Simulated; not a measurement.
# F on Ni(111): the work function

The potential energy of an electron, averaged over planes parallel to the surface, for a clean slab of Ni(111) and one with F on its upper face (PBE). Zero is each slab's Fermi level.

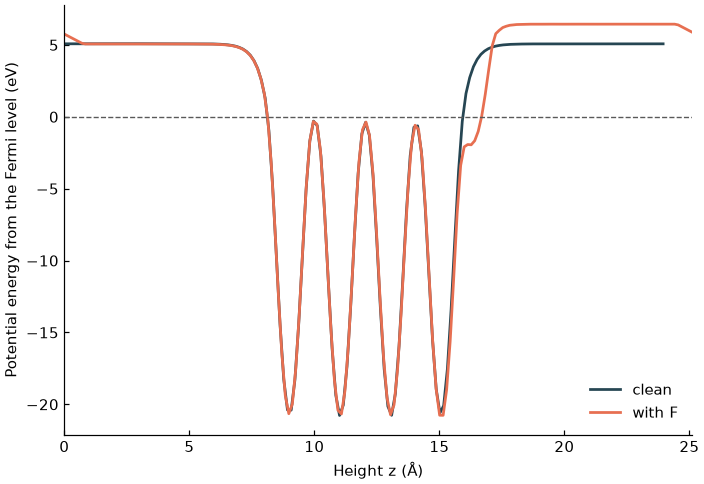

There is one F atom to 10.7 Å² of surface. F raises the work function of the covered face from 5.07 to 6.44 eV; the bare lower face of the same slab stays at 5.07 eV. A rise means that the layer carries a dipole with its negative end outwards, of 0.08 e Å for each adsorbate. The slopes at the cell's edges are the counter-step of the dipole correction.

Values given without a source come from calculations.

Run times and hardware (PBE, spin-polarised, cutoff 420 eV), all on 4 threads of Arm Neoverse V1, shared host:

| run | formula | atoms | k-mesh | wall time |
| --- | --- | --- | --- | --- |
| relaxation of atoms | Ni | 4 | 12×12×1 | 34 s |
| relaxation of atoms and DOS | Ni8F | 18 | 6×6×1 | 15 min |
